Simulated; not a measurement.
# Molecular dynamics of TiNH3OF2 (part 1 of 4)

- system: TiNH3OF2
- method: RKS B3LYP/def2-SVP

It belongs to a series of runs on one base structure; here: dynamics from the start. Figures and captions count atoms from 1; the log counts them from 0 in places.

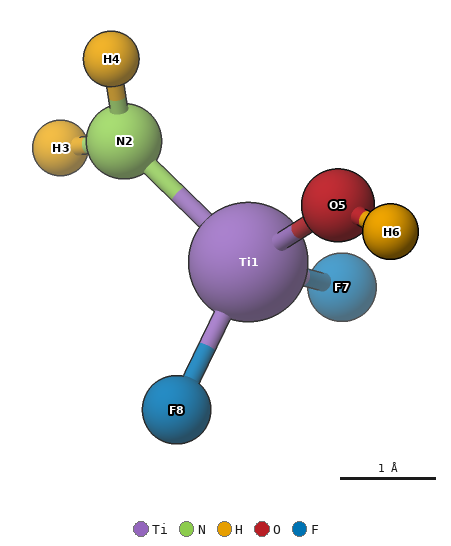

Fig. 1: The structure as given in the input (ball-and-stick view, seen at a tilt; atoms are numbered from 1 in the order of the input). Sticks mark near contacts. Bond lengths as drawn: F–Ti 1.76 Å, H–N 1.02 Å, H–O 0.96 Å, N–Ti 1.86 Å and O–Ti 1.77 Å.

Input:
```yaml
crystal:
  periodic: [false, false, false]
  atoms:
    - { symbol: Ti, position_ang: [0.017902, -0.100951, 0.098482] }
    - { symbol: "N", position_ang: [-0.027819, 0.001993, 1.956934] }
    - { symbol: H, position_ang: [-0.880187, 0.116968, 2.504336] }
    - { symbol: H, position_ang: [0.790736, -0.028342, 2.562349] }
    - { symbol: O, position_ang: [1.714578, -0.228028, -0.381463] }
    - { symbol: H, position_ang: [2.301627, -0.54972, -1.074966] }
    - { symbol: F, position_ang: [-0.772769, 1.315716, -0.589972] }
    - { symbol: F, position_ang: [-0.930367, -1.479737, -0.449901] }
basis:
  gaussian: { orbitals: def2-SVP }
hamiltonian:
  xc: b3lyp
md:
  timestep: 1.0
  n_steps: 500
  ensemble: nve_milne
  temperature: 300.0
  initial_velocities: maxwell_boltzmann
  seed: 302177
  masses: [{ species: H, mass: 2.014 }]
```

Command:
```bash
dft run input.yaml --threads 4 --pin off --max-ram 5120MiB --backend cpu --events-out ev --progress --plain --runs-dir out
```

The program's output:
```
Engine: dft, aarch64-unknown-linux-gnu
Functional definition: B3LYP
  parameter a0 = 0.2
  parameter ax = 0.72
  parameter ac = 0.81
  exchange = (1 - a0 - ax)*slater_x + ax*b88_x + a0*exact_x
  correlation = (1 - ac)*vwn_rpa_c + ac*lyp_c
1140 factors; integrals over basis functions are off by at most 3.2e-4 eV
mean field evaluation 1: about -32114.4867 eV, gradient 9.7e1 eV
mean field evaluation 2: about -31783.2559 eV, gradient 4.3e2 eV
mean field evaluation 4: about -32130.1490 eV, gradient 2.8e1 eV
mean field evaluation 8: about -32131.7214 eV, gradient 4.6e-1 eV
mean field evaluation 16: about -32131.7541 eV, gradient 1.3e-4 eV
mean field -32131.75407220 eV, -1180.8201824683 hartree, gradient 3.7e-5 eV, S^2 0.000000; 0 other end points of the search recorded, 0 dependent functions left out
the calculation of the forces begins
reference -32131.75442686 eV, -1180.8201955016 hartree; 29, 29 occupied and 73, 73 virtual orbitals, 1140 factors
md step     0: t =     0.00 fs  T =   300.0 K  F+E_penalty+E_count = -32131.75407220 eV  E_kin = 0.232668 eV  conserved = -32131.52140420 eV  (30 SCF iters)
these checks for a lower state are left out or cut short: starts, cluster_reference, orbital_swaps, neighbouring_geometries, increment
1140 factors; integrals over basis functions are off by at most 3.2e-4 eV
mean field -32131.75232908 eV, -1180.8201184097 hartree, gradient 2.1e-5 eV, S^2 0.000000; 0 other end points of the search recorded, 0 dependent functions left out
the calculation of the forces begins
reference -32131.75268365 eV, -1180.8201314401 hartree; 29, 29 occupied and 73, 73 virtual orbitals, 1140 factors
md step     1: t =     1.00 fs  T =   297.8 K  F+E_penalty+E_count = -32131.75232908 eV  E_kin = 0.230980 eV  conserved = -32131.52134957 eV  (34 SCF iters)
[... from here on the SCF iterations and repeated set-up lines of each step are left out, up to the last step ...]
md step     2: t =     2.00 fs  T =   292.0 K  F+E_penalty+E_count = -32131.74783222 eV  E_kin = 0.226434 eV  conserved = -32131.52139863 eV  (34 SCF iters)
md step     3: t =     3.00 fs  T =   284.6 K  F+E_penalty+E_count = -32131.74214031 eV  E_kin = 0.220734 eV  conserved = -32131.52140639 eV  (34 SCF iters)
md step     4: t =     4.00 fs  T =   277.3 K  F+E_penalty+E_count = -32131.73648180 eV  E_kin = 0.215074 eV  conserved = -32131.52140786 eV  (34 SCF iters)
md step     5: t =     5.00 fs  T =   270.5 K  F+E_penalty+E_count = -32131.73116995 eV  E_kin = 0.209763 eV  conserved = -32131.52140715 eV  (34 SCF iters)
md step     6: t =     6.00 fs  T =   263.5 K  F+E_penalty+E_count = -32131.72575257 eV  E_kin = 0.204361 eV  conserved = -32131.52139190 eV  (34 SCF iters)
md step     7: t =     7.00 fs  T =   255.8 K  F+E_penalty+E_count = -32131.71979389 eV  E_kin = 0.198381 eV  conserved = -32131.52141265 eV  (34 SCF iters)
md step     8: t =     8.00 fs  T =   247.9 K  F+E_penalty+E_count = -32131.71368446 eV  E_kin = 0.192271 eV  conserved = -32131.52141303 eV  (34 SCF iters)
md step     9: t =     9.00 fs  T =   241.4 K  F+E_penalty+E_count = -32131.70863676 eV  E_kin = 0.187240 eV  conserved = -32131.52139685 eV  (35 SCF iters)
md step    10: t =    10.00 fs  T =   237.7 K  F+E_penalty+E_count = -32131.70577036 eV  E_kin = 0.184361 eV  conserved = -32131.52140946 eV  (34 SCF iters)
md step    11: t =    11.00 fs  T =   236.7 K  F+E_penalty+E_count = -32131.70497435 eV  E_kin = 0.183565 eV  conserved = -32131.52140976 eV  (34 SCF iters)
md step    12: t =    12.00 fs  T =   236.5 K  F+E_penalty+E_count = -32131.70485794 eV  E_kin = 0.183453 eV  conserved = -32131.52140542 eV  (34 SCF iters)
md step    13: t =    13.00 fs  T =   235.2 K  F+E_penalty+E_count = -32131.70384348 eV  E_kin = 0.182447 eV  conserved = -32131.52139625 eV  (34 SCF iters)
md step    14: t =    14.00 fs  T =   232.0 K  F+E_penalty+E_count = -32131.70130999 eV  E_kin = 0.179906 eV  conserved = -32131.52140356 eV  (34 SCF iters)
md step    15: t =    15.00 fs  T =   227.5 K  F+E_penalty+E_count = -32131.69780480 eV  E_kin = 0.176401 eV  conserved = -32131.52140345 eV  (34 SCF iters)
md step    16: t =    16.00 fs  T =   222.9 K  F+E_penalty+E_count = -32131.69427711 eV  E_kin = 0.172871 eV  conserved = -32131.52140619 eV  (35 SCF iters)
md step    17: t =    17.00 fs  T =   219.0 K  F+E_penalty+E_count = -32131.69124390 eV  E_kin = 0.169836 eV  conserved = -32131.52140777 eV  (31 SCF iters)
md step    18: t =    18.00 fs  T =   215.4 K  F+E_penalty+E_count = -32131.68842074 eV  E_kin = 0.167028 eV  conserved = -32131.52139283 eV  (34 SCF iters)
md step    19: t =    19.00 fs  T =   211.0 K  F+E_penalty+E_count = -32131.68509302 eV  E_kin = 0.163677 eV  conserved = -32131.52141588 eV  (34 SCF iters)
md step    20: t =    20.00 fs  T =   205.6 K  F+E_penalty+E_count = -32131.68089828 eV  E_kin = 0.159490 eV  conserved = -32131.52140866 eV  (34 SCF iters)
md step    21: t =    21.00 fs  T =   199.8 K  F+E_penalty+E_count = -32131.67632403 eV  E_kin = 0.154931 eV  conserved = -32131.52139313 eV  (34 SCF iters)
md step    22: t =    22.00 fs  T =   194.8 K  F+E_penalty+E_count = -32131.67247649 eV  E_kin = 0.151063 eV  conserved = -32131.52141345 eV  (34 SCF iters)
md step    23: t =    23.00 fs  T =   191.7 K  F+E_penalty+E_count = -32131.67011393 eV  E_kin = 0.148702 eV  conserved = -32131.52141226 eV  (34 SCF iters)
md step    24: t =    24.00 fs  T =   190.3 K  F+E_penalty+E_count = -32131.66898956 eV  E_kin = 0.147585 eV  conserved = -32131.52140448 eV  (35 SCF iters)
md step    25: t =    25.00 fs  T =   189.2 K  F+E_penalty+E_count = -32131.66812328 eV  E_kin = 0.146725 eV  conserved = -32131.52139794 eV  (35 SCF iters)
md step    26: t =    26.00 fs  T =   187.3 K  F+E_penalty+E_count = -32131.66667470 eV  E_kin = 0.145266 eV  conserved = -32131.52140890 eV  (34 SCF iters)
md step    27: t =    27.00 fs  T =   184.5 K  F+E_penalty+E_count = -32131.66452055 eV  E_kin = 0.143113 eV  conserved = -32131.52140791 eV  (35 SCF iters)
md step    28: t =    28.00 fs  T =   181.3 K  F+E_penalty+E_count = -32131.66202891 eV  E_kin = 0.140627 eV  conserved = -32131.52140191 eV  (34 SCF iters)
md step    29: t =    29.00 fs  T =   178.1 K  F+E_penalty+E_count = -32131.65956089 eV  E_kin = 0.138154 eV  conserved = -32131.52140651 eV  (35 SCF iters)
md step    30: t =    30.00 fs  T =   175.0 K  F+E_penalty+E_count = -32131.65712290 eV  E_kin = 0.135719 eV  conserved = -32131.52140359 eV  (35 SCF iters)
md step    31: t =    31.00 fs  T =   171.5 K  F+E_penalty+E_count = -32131.65442827 eV  E_kin = 0.133014 eV  conserved = -32131.52141423 eV  (35 SCF iters)
md step    32: t =    32.00 fs  T =   167.4 K  F+E_penalty+E_count = -32131.65121902 eV  E_kin = 0.129818 eV  conserved = -32131.52140137 eV  (34 SCF iters)
md step    33: t =    33.00 fs  T =   162.7 K  F+E_penalty+E_count = -32131.64759300 eV  E_kin = 0.126194 eV  conserved = -32131.52139854 eV  (34 SCF iters)
md step    34: t =    34.00 fs  T =   158.2 K  F+E_penalty+E_count = -32131.64414351 eV  E_kin = 0.122728 eV  conserved = -32131.52141600 eV  (34 SCF iters)
md step    35: t =    35.00 fs  T =   155.0 K  F+E_penalty+E_count = -32131.64161875 eV  E_kin = 0.120213 eV  conserved = -32131.52140567 eV  (34 SCF iters)
md step    36: t =    36.00 fs  T =   153.4 K  F+E_penalty+E_count = -32131.64040926 eV  E_kin = 0.119009 eV  conserved = -32131.52140074 eV  (32 SCF iters)
md step    37: t =    37.00 fs  T =   153.3 K  F+E_penalty+E_count = -32131.64032901 eV  E_kin = 0.118923 eV  conserved = -32131.52140633 eV  (34 SCF iters)
md step    38: t =    38.00 fs  T =   154.1 K  F+E_penalty+E_count = -32131.64095646 eV  E_kin = 0.119545 eV  conserved = -32131.52141154 eV  (34 SCF iters)
md step    39: t =    39.00 fs  T =   155.6 K  F+E_penalty+E_count = -32131.64210165 eV  E_kin = 0.120698 eV  conserved = -32131.52140324 eV  (35 SCF iters)
md step    40: t =    40.00 fs  T =   157.8 K  F+E_penalty+E_count = -32131.64381725 eV  E_kin = 0.122409 eV  conserved = -32131.52140810 eV  (36 SCF iters)
md step    41: t =    41.00 fs  T =   160.8 K  F+E_penalty+E_count = -32131.64610842 eV  E_kin = 0.124700 eV  conserved = -32131.52140844 eV  (35 SCF iters)
md step    42: t =    42.00 fs  T =   164.1 K  F+E_penalty+E_count = -32131.64865647 eV  E_kin = 0.127255 eV  conserved = -32131.52140194 eV  (34 SCF iters)
md step    43: t =    43.00 fs  T =   166.9 K  F+E_penalty+E_count = -32131.65086877 eV  E_kin = 0.129450 eV  conserved = -32131.52141860 eV  (35 SCF iters)
md step    44: t =    44.00 fs  T =   168.5 K  F+E_penalty+E_count = -32131.65208939 eV  E_kin = 0.130693 eV  conserved = -32131.52139648 eV  (35 SCF iters)
md step    45: t =    45.00 fs  T =   168.2 K  F+E_penalty+E_count = -32131.65180977 eV  E_kin = 0.130413 eV  conserved = -32131.52139684 eV  (35 SCF iters)
md step    46: t =    46.00 fs  T =   165.6 K  F+E_penalty+E_count = -32131.64988950 eV  E_kin = 0.128468 eV  conserved = -32131.52142189 eV  (34 SCF iters)
md step    47: t =    47.00 fs  T =   161.3 K  F+E_penalty+E_count = -32131.64652534 eV  E_kin = 0.125132 eV  conserved = -32131.52139326 eV  (34 SCF iters)
md step    48: t =    48.00 fs  T =   155.5 K  F+E_penalty+E_count = -32131.64202270 eV  E_kin = 0.120628 eV  conserved = -32131.52139436 eV  (34 SCF iters)
md step    49: t =    49.00 fs  T =   148.5 K  F+E_penalty+E_count = -32131.63658266 eV  E_kin = 0.115167 eV  conserved = -32131.52141609 eV  (35 SCF iters)
md step    50: t =    50.00 fs  T =   140.6 K  F+E_penalty+E_count = -32131.63042345 eV  E_kin = 0.109021 eV  conserved = -32131.52140233 eV  (35 SCF iters)
md step    51: t =    51.00 fs  T =   132.4 K  F+E_penalty+E_count = -32131.62410104 eV  E_kin = 0.102702 eV  conserved = -32131.52139891 eV  (34 SCF iters)
md step    52: t =    52.00 fs  T =   125.1 K  F+E_penalty+E_count = -32131.61844291 eV  E_kin = 0.097029 eV  conserved = -32131.52141400 eV  (35 SCF iters)
md step    53: t =    53.00 fs  T =   119.5 K  F+E_penalty+E_count = -32131.61406103 eV  E_kin = 0.092656 eV  conserved = -32131.52140470 eV  (35 SCF iters)
md step    54: t =    54.00 fs  T =   115.5 K  F+E_penalty+E_count = -32131.61095785 eV  E_kin = 0.089553 eV  conserved = -32131.52140463 eV  (34 SCF iters)
md step    55: t =    55.00 fs  T =   112.5 K  F+E_penalty+E_count = -32131.60869713 eV  E_kin = 0.087284 eV  conserved = -32131.52141322 eV  (31 SCF iters)
md step    56: t =    56.00 fs  T =   110.2 K  F+E_penalty+E_count = -32131.60686094 eV  E_kin = 0.085467 eV  conserved = -32131.52139443 eV  (35 SCF iters)
md step    57: t =    57.00 fs  T =   108.2 K  F+E_penalty+E_count = -32131.60532958 eV  E_kin = 0.083922 eV  conserved = -32131.52140715 eV  (35 SCF iters)
md step    58: t =    58.00 fs  T =   106.8 K  F+E_penalty+E_count = -32131.60421251 eV  E_kin = 0.082798 eV  conserved = -32131.52141404 eV  (35 SCF iters)
md step    59: t =    59.00 fs  T =   105.9 K  F+E_penalty+E_count = -32131.60353185 eV  E_kin = 0.082140 eV  conserved = -32131.52139207 eV  (34 SCF iters)
md step    60: t =    60.00 fs  T =   105.2 K  F+E_penalty+E_count = -32131.60298724 eV  E_kin = 0.081582 eV  conserved = -32131.52140499 eV  (35 SCF iters)
md step    61: t =    61.00 fs  T =   103.9 K  F+E_penalty+E_count = -32131.60198362 eV  E_kin = 0.080572 eV  conserved = -32131.52141131 eV  (35 SCF iters)
md step    62: t =    62.00 fs  T =   101.4 K  F+E_penalty+E_count = -32131.60006371 eV  E_kin = 0.078665 eV  conserved = -32131.52139856 eV  (35 SCF iters)
md step    63: t =    63.00 fs  T =    98.1 K  F+E_penalty+E_count = -32131.59745301 eV  E_kin = 0.076050 eV  conserved = -32131.52140283 eV  (34 SCF iters)
md step    64: t =    64.00 fs  T =    95.0 K  F+E_penalty+E_count = -32131.59509501 eV  E_kin = 0.073683 eV  conserved = -32131.52141167 eV  (34 SCF iters)
md step    65: t =    65.00 fs  T =    93.6 K  F+E_penalty+E_count = -32131.59400473 eV  E_kin = 0.072599 eV  conserved = -32131.52140563 eV  (34 SCF iters)
md step    66: t =    66.00 fs  T =    94.2 K  F+E_penalty+E_count = -32131.59447877 eV  E_kin = 0.073074 eV  conserved = -32131.52140495 eV  (34 SCF iters)
md step    67: t =    67.00 fs  T =    96.2 K  F+E_penalty+E_count = -32131.59599017 eV  E_kin = 0.074581 eV  conserved = -32131.52140907 eV  (34 SCF iters)
md step    68: t =    68.00 fs  T =    98.5 K  F+E_penalty+E_count = -32131.59779381 eV  E_kin = 0.076394 eV  conserved = -32131.52140001 eV  (34 SCF iters)
md step    69: t =    69.00 fs  T =   100.8 K  F+E_penalty+E_count = -32131.59956180 eV  E_kin = 0.078156 eV  conserved = -32131.52140598 eV  (34 SCF iters)
md step    70: t =    70.00 fs  T =   103.3 K  F+E_penalty+E_count = -32131.60149001 eV  E_kin = 0.080080 eV  conserved = -32131.52140967 eV  (34 SCF iters)
md step    71: t =    71.00 fs  T =   106.4 K  F+E_penalty+E_count = -32131.60390413 eV  E_kin = 0.082504 eV  conserved = -32131.52139966 eV  (34 SCF iters)
md step    72: t =    72.00 fs  T =   110.1 K  F+E_penalty+E_count = -32131.60676334 eV  E_kin = 0.085359 eV  conserved = -32131.52140462 eV  (34 SCF iters)
md step    73: t =    73.00 fs  T =   113.5 K  F+E_penalty+E_count = -32131.60941071 eV  E_kin = 0.088000 eV  conserved = -32131.52141045 eV  (35 SCF iters)
md step    74: t =    74.00 fs  T =   115.3 K  F+E_penalty+E_count = -32131.61083976 eV  E_kin = 0.089437 eV  conserved = -32131.52140255 eV  (32 SCF iters)
md step    75: t =    75.00 fs  T =   114.7 K  F+E_penalty+E_count = -32131.61038787 eV  E_kin = 0.088990 eV  conserved = -32131.52139772 eV  (35 SCF iters)
md step    76: t =    76.00 fs  T =   112.1 K  F+E_penalty+E_count = -32131.60834234 eV  E_kin = 0.086932 eV  conserved = -32131.52140994 eV  (37 SCF iters)
md step    77: t =    77.00 fs  T =   108.9 K  F+E_penalty+E_count = -32131.60584200 eV  E_kin = 0.084432 eV  conserved = -32131.52141016 eV  (36 SCF iters)
md step    78: t =    78.00 fs  T =   106.5 K  F+E_penalty+E_count = -32131.60401334 eV  E_kin = 0.082613 eV  conserved = -32131.52140070 eV  (36 SCF iters)
md step    79: t =    79.00 fs  T =   105.4 K  F+E_penalty+E_count = -32131.60317877 eV  E_kin = 0.081774 eV  conserved = -32131.52140476 eV  (37 SCF iters)
md step    80: t =    80.00 fs  T =   105.1 K  F+E_penalty+E_count = -32131.60293097 eV  E_kin = 0.081522 eV  conserved = -32131.52140917 eV  (36 SCF iters)
md step    81: t =    81.00 fs  T =   105.1 K  F+E_penalty+E_count = -32131.60293326 eV  E_kin = 0.081529 eV  conserved = -32131.52140409 eV  (37 SCF iters)
md step    82: t =    82.00 fs  T =   105.9 K  F+E_penalty+E_count = -32131.60352801 eV  E_kin = 0.082131 eV  conserved = -32131.52139727 eV  (37 SCF iters)
md step    83: t =    83.00 fs  T =   108.5 K  F+E_penalty+E_count = -32131.60557852 eV  E_kin = 0.084170 eV  conserved = -32131.52140863 eV  (28 SCF iters)
md step    84: t =    84.00 fs  T =   113.9 K  F+E_penalty+E_count = -32131.60976710 eV  E_kin = 0.088357 eV  conserved = -32131.52140970 eV  (29 SCF iters)
md step    85: t =    85.00 fs  T =   121.8 K  F+E_penalty+E_count = -32131.61589432 eV  E_kin = 0.094498 eV  conserved = -32131.52139652 eV  (37 SCF iters)
md step    86: t =    86.00 fs  T =   130.7 K  F+E_penalty+E_count = -32131.62276862 eV  E_kin = 0.101360 eV  conserved = -32131.52140827 eV  (37 SCF iters)
md step    87: t =    87.00 fs  T =   138.6 K  F+E_penalty+E_count = -32131.62886449 eV  E_kin = 0.107457 eV  conserved = -32131.52140713 eV  (36 SCF iters)
md step    88: t =    88.00 fs  T =   144.3 K  F+E_penalty+E_count = -32131.63331471 eV  E_kin = 0.111919 eV  conserved = -32131.52139602 eV  (37 SCF iters)
md step    89: t =    89.00 fs  T =   148.3 K  F+E_penalty+E_count = -32131.63640991 eV  E_kin = 0.114997 eV  conserved = -32131.52141288 eV  (35 SCF iters)
md step    90: t =    90.00 fs  T =   151.7 K  F+E_penalty+E_count = -32131.63906476 eV  E_kin = 0.117654 eV  conserved = -32131.52141031 eV  (35 SCF iters)
md step    91: t =    91.00 fs  T =   155.1 K  F+E_penalty+E_count = -32131.64171687 eV  E_kin = 0.120322 eV  conserved = -32131.52139441 eV  (35 SCF iters)
md step    92: t =    92.00 fs  T =   157.8 K  F+E_penalty+E_count = -32131.64382636 eV  E_kin = 0.122412 eV  conserved = -32131.52141400 eV  (35 SCF iters)
md step    93: t =    93.00 fs  T =   158.7 K  F+E_penalty+E_count = -32131.64450128 eV  E_kin = 0.123093 eV  conserved = -32131.52140790 eV  (31 SCF iters)
md step    94: t =    94.00 fs  T =   157.5 K  F+E_penalty+E_count = -32131.64353415 eV  E_kin = 0.122146 eV  conserved = -32131.52138775 eV  (36 SCF iters)
md step    95: t =    95.00 fs  T =   155.3 K  F+E_penalty+E_count = -32131.64182503 eV  E_kin = 0.120413 eV  conserved = -32131.52141169 eV  (35 SCF iters)
md step    96: t =    96.00 fs  T =   154.0 K  F+E_penalty+E_count = -32131.64084558 eV  E_kin = 0.119437 eV  conserved = -32131.52140873 eV  (34 SCF iters)
md step    97: t =    97.00 fs  T =   155.1 K  F+E_penalty+E_count = -32131.64164746 eV  E_kin = 0.120254 eV  conserved = -32131.52139334 eV  (34 SCF iters)
md step    98: t =    98.00 fs  T =   158.3 K  F+E_penalty+E_count = -32131.64417267 eV  E_kin = 0.122763 eV  conserved = -32131.52141011 eV  (35 SCF iters)
md step    99: t =    99.00 fs  T =   162.4 K  F+E_penalty+E_count = -32131.64731765 eV  E_kin = 0.125914 eV  conserved = -32131.52140388 eV  (34 SCF iters)
md step   100: t =   100.00 fs  T =   165.5 K  F+E_penalty+E_count = -32131.64977532 eV  E_kin = 0.128377 eV  conserved = -32131.52139809 eV  (34 SCF iters)
md step   101: t =   101.00 fs  T =   167.1 K  F+E_penalty+E_count = -32131.65104435 eV  E_kin = 0.129634 eV  conserved = -32131.52141075 eV  (34 SCF iters)
md step   102: t =   102.00 fs  T =   168.0 K  F+E_penalty+E_count = -32131.65172283 eV  E_kin = 0.130319 eV  conserved = -32131.52140431 eV  (35 SCF iters)
md step   103: t =   103.00 fs  T =   169.3 K  F+E_penalty+E_count = -32131.65274034 eV  E_kin = 0.131336 eV  conserved = -32131.52140414 eV  (34 SCF iters)
md step   104: t =   104.00 fs  T =   171.2 K  F+E_penalty+E_count = -32131.65419883 eV  E_kin = 0.132784 eV  conserved = -32131.52141519 eV  (35 SCF iters)
md step   105: t =   105.00 fs  T =   172.3 K  F+E_penalty+E_count = -32131.65505549 eV  E_kin = 0.133654 eV  conserved = -32131.52140152 eV  (35 SCF iters)
md step   106: t =   106.00 fs  T =   171.0 K  F+E_penalty+E_count = -32131.65402471 eV  E_kin = 0.132629 eV  conserved = -32131.52139592 eV  (35 SCF iters)
md step   107: t =   107.00 fs  T =   166.8 K  F+E_penalty+E_count = -32131.65078215 eV  E_kin = 0.129371 eV  conserved = -32131.52141133 eV  (35 SCF iters)
md step   108: t =   108.00 fs  T =   161.1 K  F+E_penalty+E_count = -32131.64632143 eV  E_kin = 0.124919 eV  conserved = -32131.52140225 eV  (35 SCF iters)
md step   109: t =   109.00 fs  T =   155.8 K  F+E_penalty+E_count = -32131.64222110 eV  E_kin = 0.120825 eV  conserved = -32131.52139578 eV  (34 SCF iters)
md step   110: t =   110.00 fs  T =   152.3 K  F+E_penalty+E_count = -32131.63951543 eV  E_kin = 0.118104 eV  conserved = -32131.52141102 eV  (34 SCF iters)
md step   111: t =   111.00 fs  T =   150.4 K  F+E_penalty+E_count = -32131.63806319 eV  E_kin = 0.116658 eV  conserved = -32131.52140557 eV  (32 SCF iters)
md step   112: t =   112.00 fs  T =   148.9 K  F+E_penalty+E_count = -32131.63686772 eV  E_kin = 0.115473 eV  conserved = -32131.52139466 eV  (34 SCF iters)
md step   113: t =   113.00 fs  T =   146.6 K  F+E_penalty+E_count = -32131.63508096 eV  E_kin = 0.113673 eV  conserved = -32131.52140778 eV  (35 SCF iters)
md step   114: t =   114.00 fs  T =   143.7 K  F+E_penalty+E_count = -32131.63288142 eV  E_kin = 0.111473 eV  conserved = -32131.52140856 eV  (34 SCF iters)
md step   115: t =   115.00 fs  T =   141.7 K  F+E_penalty+E_count = -32131.63133079 eV  E_kin = 0.109933 eV  conserved = -32131.52139773 eV  (34 SCF iters)
md step   116: t =   116.00 fs  T =   141.6 K  F+E_penalty+E_count = -32131.63119336 eV  E_kin = 0.109781 eV  conserved = -32131.52141238 eV  (35 SCF iters)
md step   117: t =   117.00 fs  T =   142.4 K  F+E_penalty+E_count = -32131.63188594 eV  E_kin = 0.110477 eV  conserved = -32131.52140929 eV  (35 SCF iters)
md step   118: t =   118.00 fs  T =   142.3 K  F+E_penalty+E_count = -32131.63173037 eV  E_kin = 0.110334 eV  conserved = -32131.52139609 eV  (36 SCF iters)
md step   119: t =   119.00 fs  T =   139.2 K  F+E_penalty+E_count = -32131.62935313 eV  E_kin = 0.107943 eV  conserved = -32131.52141039 eV  (35 SCF iters)
```

Timing: the B3LYP/def2-SVP dynamics run behind this (8 atoms in its input) took 15 min (wall time) on 4 threads of Arm Neoverse V1, with a peak memory of 0.24 GiB. The host was shared with other jobs. The program was a development build.
